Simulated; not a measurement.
# 80SiO₂–20Na₂O (mol %) glass: pair distribution functions

An 80SiO₂–20Na₂O (mol %) glass at 2.38 g/cm³. 90 atoms were melted at 4500 K with the pair potential of Pedone and co-workers (2006) and cooled to 300 K at 10 K/ps. After that the atoms were relaxed with PBE in the fixed cell. The density is an input, not a result. g(r) compares the number of pairs at each distance with that of a uniform spread of atoms, here smoothed by 0.09 Å.

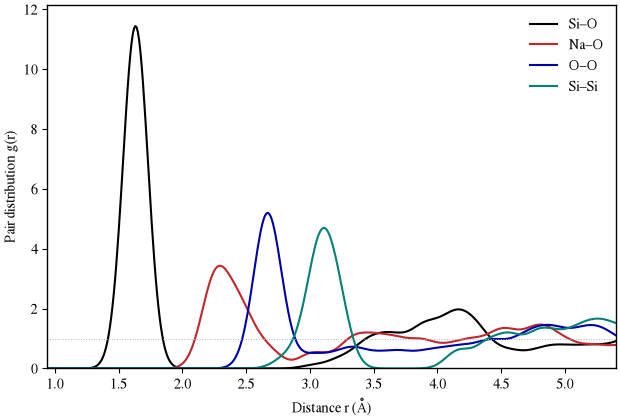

The Si–O bonds average 1.64 Å, with a spread of 0.04 Å, and no Si–O pair lies between 1.74 and 3.01 Å, so neighbours can be counted without a choice of cutoff: every Si atom has four. The first O–O peak is at 2.67 Å, 1.63 times the bond length; in a regular tetrahedron the edge is 1.63 times the distance from the centre to a corner. g(r) of Na–O peaks at 2.3 Å. Counted to 2.9 Å, a Na atom has 4.4 O neighbours on average, and 0.1 Å more makes that 4.7. The curves end at 5.4 Å, half the width of the periodic box.

Values given without a source come from calculations.

Measured cost: 84 s on 4 threads of Arm Neoverse V2, shared host (relaxation of atoms, PBE, Na2Si4O9, 90 atoms, k-mesh 1×1×1, cutoff 420 eV).
